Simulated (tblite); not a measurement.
**C$_{2}$H$_{4}$F$_{3}$N$_{2}$: geometry relaxation (part 1 of 2)**

System: C$_{2}$H$_{4}$F$_{3}$N$_{2}$, multiplicity 2.
Method: GFN2-xTB geometry optimisation, gas phase (tblite 0.8.0).

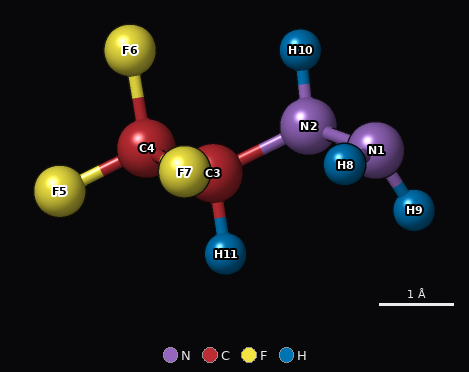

The starting structure (ball-and-stick view, seen at a tilt; atoms are numbered from 1 in the order of the input). Bond lengths as drawn: C–C 1.52 Å, C–F 1.32 to 1.36 Å, C–H 1.11 Å, C–N 1.45 Å, H–N 1.01 to 1.05 Å and N–N 1.36 Å.

**Input file**
```
{"job": {"kind": "relax", "xc": "GFN2-xTB", "basis": "xTB"}, "charge": 0, "multiplicity": 2}
N     -1.622300    -0.678100    -0.644400
N     -0.381100    -1.120600    -0.305800
C      0.741700    -0.210600    -0.316900
C      0.712600     0.882700     0.732800
F      1.796000     1.639100     0.687600
F      0.675500     0.323800     1.966700
F     -0.359400     1.675300     0.645000
H     -1.812500     0.290900    -0.324100
H     -1.734600    -0.720100    -1.651300
H     -0.424500    -1.628800     0.607600
H      0.749600     0.300000    -1.304600
```

The first line tells a small driver script what to run in tblite; the rest is the geometry in Å.

Launched with:
```bash
OMP_NUM_THREADS=1 python <driver script> task.json out
```

**Output**
```
step      E/eV     max force
  0    -714.01865    3.706
  1    -714.28441    1.455
  2    -714.33681    0.771
  3    -714.36071    0.347
  4    -714.37379    0.318
  5    -714.38409    0.327
  6    -714.39667    0.397
  7    -714.41057    0.391
  8    -714.42840    0.382
  9    -714.44870    0.492
 10    -714.47179    0.574
 11    -714.49924    0.540
 12    -714.53235    0.635
 13    -714.56944    0.624
 14    -714.60278    0.399
 15    -714.62523    0.395
 16    -714.64354    0.381
 17    -714.66596    0.618
 18    -714.66578    0.596
 19    -714.69094    0.188
 20    -714.69479    0.163
 21    -714.70320    0.215
 22    -714.70761    0.246
 23    -714.71363    0.173
 24    -714.71663    0.173
 25    -714.71956    0.169
 26    -714.72345    0.231
 27    -714.72830    0.245
 28    -714.73232    0.184
 29    -714.73555    0.190
 30    -714.73848    0.173
 31    -714.74103    0.207
 32    -714.74307    0.161
 33    -714.74440    0.096
 34    -714.74531    0.084
 35    -714.74602    0.076
 36    -714.74655    0.055
 37    -714.74683    0.043
 38    -714.74706    0.040
 39    -714.74731    0.059
 40    -714.74770    0.075
 41    -714.74828    0.076
 42    -714.74912    0.080
 43    -714.75026    0.098
 44    -714.75161    0.096
 45    -714.75289    0.090
 46    -714.75382    0.068
 47    -714.75439    0.070
 48    -714.75491    0.071
 49    -714.75574    0.084
 50    -714.75685    0.165
 51    -714.75891    0.104
 52    -714.76210    0.149
 53    -714.76377    0.293
 54    -714.76571    0.235
 55    -714.76924    0.143
 56    -714.77388    0.134
 57    -714.78061    0.488
 58    -714.78564    0.218
 59    -714.78888    0.111
 60    -714.78987    0.385
 61    -714.79237    0.149
 62    -714.79252    0.232
 63    -714.79428    0.090
 64    -714.79512    0.113
 65    -714.79566    0.083
 66    -714.79625    0.092
 67    -714.79694    0.075
 68    -714.79790    0.076
 69    -714.79867    0.070
 70    -714.79934    0.069
 71    -714.79985    0.067
 72    -714.80010    0.082
 73    -714.80030    0.032
 74    -714.80037    0.022
 75    -714.80045    0.027
 76    -714.80050    0.030
 77    -714.80061    0.031
 78    -714.80072    0.036
 79    -714.80090    0.038
 80    -714.80111    0.037
 81    -714.80127    0.027
 82    -714.80135    0.018
 83    -714.80138    0.017
 84    -714.80140    0.014
 85    -714.80144    0.013
 86    -714.80148    0.020
 87    -714.80151    0.015
 88    -714.80154    0.015
 89    -714.80157    0.011
 90    -714.80161    0.013
 91    -714.80164    0.015
 92    -714.80167    0.012
 93    -714.80168    0.012
 94    -714.80170    0.018
 95    -714.80174    0.025
 96    -714.80181    0.036
 97    -714.80197    0.046
 98    -714.80228    0.062
 99    -714.80263    0.108
100    -714.80305    0.086
101    -714.80270    0.195
102    -714.80387    0.058
103    -714.80370    0.076
104    -714.80421    0.029
105    -714.80432    0.022
106    -714.80438    0.013
107    -714.80441    0.006
```

**Trajectory as extended XYZ (Å, eV, eV/Å), 20 of the 108 frames kept, from step=0 to step=107**
```
11
Properties=species:S:1:pos:R:3:forces:R:3 step=0 energy=-714.01865
N    -1.6223   -0.6781   -0.6444   -1.2310   0.9450  -0.6890
N    -0.3811   -1.1206   -0.3058    2.8610  -0.3060   2.3360
C     0.7417   -0.2106   -0.3169   -2.5790   0.6820  -1.1620
C     0.7126    0.8827    0.7328    1.0360  -1.9990   0.3500
F     1.7960    1.6391    0.6876    0.2390   0.5120  -0.0220
F     0.6755    0.3238    1.9667   -0.1580   0.2740   0.1500
F    -0.3594    1.6753    0.6450   -0.3250   0.3790  -0.0710
H    -1.8125    0.2909   -0.3241    0.0410  -0.4780  -0.2850
H    -1.7346   -0.7201   -1.6513   -0.2660  -0.0010  -0.1930
H    -0.4245   -1.6288    0.6076    0.0570   0.3440  -0.7950
H     0.7496    0.3000   -1.3046    0.3250  -0.3510   0.3820
11
Properties=species:S:1:pos:R:3:forces:R:3 step=6 energy=-714.39667
N    -1.6528   -0.7018   -0.6714   -0.1590  -0.0940  -0.0100
N    -0.3550   -1.1059   -0.2515    0.1940   0.0700   0.0080
C     0.6219   -0.1378   -0.3465    0.0820  -0.1810  -0.0380
C     0.7532    0.8417    0.7601   -0.0460  -0.0260  -0.0840
F     1.8171    1.6389    0.6891    0.1140  -0.0930   0.0740
F     0.6835    0.3225    1.9946    0.1240   0.0030  -0.1480
F    -0.3331    1.6886    0.6708   -0.0530   0.2840   0.2720
H    -1.8119    0.2597   -0.3670   -0.1880   0.0020  -0.1020
H    -1.7456   -0.7297   -1.6813    0.0630  -0.1660  -0.0780
H    -0.4043   -1.6160    0.6296   -0.0350   0.2190  -0.0700
H     0.7681    0.2932   -1.3337   -0.0970  -0.0180   0.1760
11
Properties=species:S:1:pos:R:3:forces:R:3 step=11 energy=-714.49924
N    -1.7118   -0.8016   -0.7293    0.4140   0.1970  -0.0720
N    -0.3814   -1.0577   -0.2380   -0.1550   0.0000   0.0130
C     0.5497   -0.0671   -0.3524   -0.0540   0.3000   0.0950
C     0.7709    0.8701    0.7759    0.0490   0.1400   0.1630
F     1.9067    1.5630    0.7128    0.0080   0.1540  -0.2560
F     0.7667    0.2840    1.9769   -0.1430  -0.2830   0.1540
F    -0.2504    1.8236    0.8677    0.3940  -0.3250  -0.1750
H    -1.9310    0.1767   -0.5126   -0.2060  -0.1130   0.0180
H    -1.7188   -0.8603   -1.7476    0.0430  -0.2600   0.0650
H    -0.3974   -1.4835    0.6814   -0.3210  -0.0580   0.1010
H     0.7377    0.3062   -1.3419   -0.0280   0.2470  -0.1050
11
Properties=species:S:1:pos:R:3:forces:R:3 step=17 energy=-714.66596
N    -1.7170   -0.9370   -0.8493    0.0680  -0.3290   0.1400
N    -0.4659   -0.8996   -0.1825   -0.1240   0.0450  -0.0460
C     0.3938    0.1573   -0.3387   -0.0610  -0.1130   0.0390
C     0.8517    0.9167    0.8422    0.3430  -0.4520  -0.2450
F     2.0653    1.4690    0.6736    0.0010  -0.1720   0.0930
F     0.8804    0.1385    1.9545    0.1400   0.1980  -0.1500
F     0.0506    1.9524    1.1696   -0.3710   0.3370   0.1210
H    -2.1983   -0.0452   -0.7861   -0.0120   0.1730  -0.1470
H    -1.6179   -1.2143   -1.8221    0.1200   0.0930   0.0760
H    -0.5570   -1.2490    0.7682   -0.0260   0.0500  -0.0490
H     0.6554    0.4647   -1.3365   -0.0780   0.1700   0.1670
11
Properties=species:S:1:pos:R:3:forces:R:3 step=23 energy=-714.71363
N    -1.7249   -1.0056   -0.8745   -0.0610  -0.0040  -0.0770
N    -0.5334   -0.8287   -0.1520    0.0080   0.0250   0.0320
C     0.3216    0.2338   -0.3230    0.0580  -0.0320   0.0450
C     0.9008    0.9010    0.8474   -0.1170   0.0910   0.0880
F     2.1309    1.3916    0.6521   -0.0300  -0.0040  -0.1170
F     0.9601    0.1075    1.9325   -0.0120  -0.0690   0.0600
F     0.1521    1.9852    1.2663    0.0880  -0.0520  -0.0300
H    -2.2775   -0.1496   -0.9485    0.1110   0.0570   0.0210
H    -1.5279   -1.3347   -1.8149    0.0860  -0.0090  -0.0350
H    -0.6439   -1.1464    0.8054    0.0370   0.0370   0.0270
H     0.5832    0.5995   -1.2979   -0.1680  -0.0380  -0.0150
11
Properties=species:S:1:pos:R:3:forces:R:3 step=28 energy=-714.73232
N    -1.7186   -1.0185   -0.8965    0.0960   0.0330   0.0110
N    -0.5640   -0.8135   -0.1248    0.0000  -0.0760   0.0460
C     0.3022    0.2350   -0.3021   -0.0540  -0.0090  -0.0660
C     0.9045    0.8902    0.8601    0.0850  -0.0450  -0.1340
F     2.1366    1.3504    0.5970    0.0480   0.0650   0.0800
F     0.9915    0.0892    1.9409   -0.0310   0.0820  -0.0560
F     0.1987    1.9869    1.2866    0.0200   0.0480   0.1120
H    -2.2561   -0.1578   -1.0209    0.0710   0.0020  -0.0280
H    -1.4462   -1.3661   -1.8131   -0.0490   0.0130  -0.0110
H    -0.6722   -1.1002    0.8396   -0.1280  -0.1150   0.0640
H     0.4648    0.6579   -1.2741   -0.0570   0.0010  -0.0180
11
Properties=species:S:1:pos:R:3:forces:R:3 step=34 energy=-714.74531
N    -1.6992   -1.0272   -0.9129   -0.0010  -0.0150   0.0200
N    -0.5836   -0.8137   -0.0917   -0.0100   0.0150  -0.0430
C     0.2779    0.2405   -0.2907   -0.0360   0.0300   0.0330
C     0.9214    0.8903    0.8518    0.0400  -0.0440   0.0300
F     2.1574    1.3368    0.5735   -0.0340   0.0080   0.0100
F     1.0132    0.0837    1.9254    0.0400  -0.0350  -0.0010
F     0.2497    1.9943    1.3199   -0.0160   0.0770  -0.0300
H    -2.2176   -0.1638   -1.0844    0.0320   0.0280  -0.0060
H    -1.3937   -1.3942   -1.8116   -0.0040  -0.0230   0.0210
H    -0.7377   -1.0949    0.8717    0.0100   0.0040  -0.0700
H     0.3531    0.7015   -1.2581   -0.0220  -0.0460   0.0360
11
Properties=species:S:1:pos:R:3:forces:R:3 step=39 energy=-714.74731
N    -1.6977   -1.0282   -0.9162   -0.0170   0.0090  -0.0080
N    -0.5864   -0.8154   -0.0905    0.0070  -0.0070  -0.0010
C     0.2622    0.2501   -0.2814    0.0060  -0.0090   0.0070
C     0.9256    0.8890    0.8548   -0.0350   0.0440   0.0180
F     2.1592    1.3361    0.5709   -0.0040  -0.0220  -0.0330
F     1.0259    0.0788    1.9240   -0.0060   0.0210  -0.0020
F     0.2617    2.0037    1.3224    0.0130  -0.0280   0.0210
H    -2.2021   -0.1593   -1.1010    0.0110   0.0180  -0.0180
H    -1.3871   -1.4068   -1.8084   -0.0160  -0.0300   0.0110
H    -0.7487   -1.0978    0.8697    0.0190  -0.0160  -0.0020
H     0.3284    0.7031   -1.2515    0.0200   0.0200   0.0060
11
Properties=species:S:1:pos:R:3:forces:R:3 step=45 energy=-714.75289
N    -1.7077   -1.0166   -0.9270    0.0240   0.0240   0.0550
N    -0.5881   -0.8248   -0.1007    0.0140   0.0210   0.0140
C     0.2060    0.2874   -0.2515    0.0190   0.0130   0.0050
C     0.9147    0.9037    0.8704    0.0410  -0.0720  -0.0340
F     2.1490    1.3174    0.5272    0.0050   0.0490   0.0080
F     1.0511    0.0914    1.9326   -0.0440  -0.0720   0.0120
F     0.3029    2.0248    1.3701   -0.0260   0.0510  -0.0080
H    -2.1385   -0.1251   -1.1768    0.0290  -0.0500  -0.0630
H    -1.4166   -1.4931   -1.7787   -0.0610   0.0190   0.0180
H    -0.7436   -1.1386    0.8511    0.0100  -0.0120   0.0160
H     0.3118    0.7269   -1.2239   -0.0120   0.0280  -0.0210
11
Properties=species:S:1:pos:R:3:forces:R:3 step=51 energy=-714.75891
N    -1.7150   -1.0032   -0.9251   -0.0510   0.0220  -0.0770
N    -0.5954   -0.8122   -0.1009    0.0430   0.0100  -0.0210
C     0.1673    0.3258   -0.2303    0.0220  -0.0180  -0.0630
C     0.9172    0.9047    0.8791    0.0230   0.0680   0.0450
F     2.1475    1.3159    0.5070    0.0210  -0.0910   0.0430
F     1.0610    0.0714    1.9264   -0.0070   0.0560  -0.0670
F     0.3492    2.0418    1.4049   -0.0610  -0.0620   0.0400
H    -2.0638   -0.1165   -1.2885    0.0250   0.0030   0.0380
H    -1.4652   -1.5876   -1.7231    0.0060  -0.0340   0.0960
H    -0.7365   -1.1702    0.8398    0.0420   0.0780  -0.0550
H     0.2749    0.7835   -1.1964   -0.0640  -0.0320   0.0220
11
Properties=species:S:1:pos:R:3:forces:R:3 step=56 energy=-714.77388
N    -1.7303   -0.9704   -0.9164   -0.0120  -0.0270  -0.0220
N    -0.5896   -0.7958   -0.1176    0.0970   0.0060  -0.0460
C     0.1731    0.3412   -0.2369    0.0040   0.0160  -0.0150
C     0.9170    0.9076    0.8816   -0.0170  -0.0100   0.0140
F     2.1538    1.3121    0.5263    0.0270  -0.0280   0.0320
F     1.0485    0.0480    1.9059    0.0260   0.0220   0.0740
F     0.3533    2.0366    1.4304   -0.0310  -0.0630   0.0080
H    -1.9739   -0.1067   -1.3960    0.0160   0.0280   0.0270
H    -1.5468   -1.6840   -1.6221   -0.0290  -0.0230   0.0670
H    -0.6890   -1.1820    0.8157   -0.0330   0.0410  -0.0200
H     0.2250    0.8469   -1.1780   -0.0480   0.0380  -0.1190
```

Run time: the GFN2-xTB geometry optimisation behind this (11 atoms in its input) needed 0.34 s on one thread of Arm Neoverse V2. The host was shared with other jobs, which can slow a run.
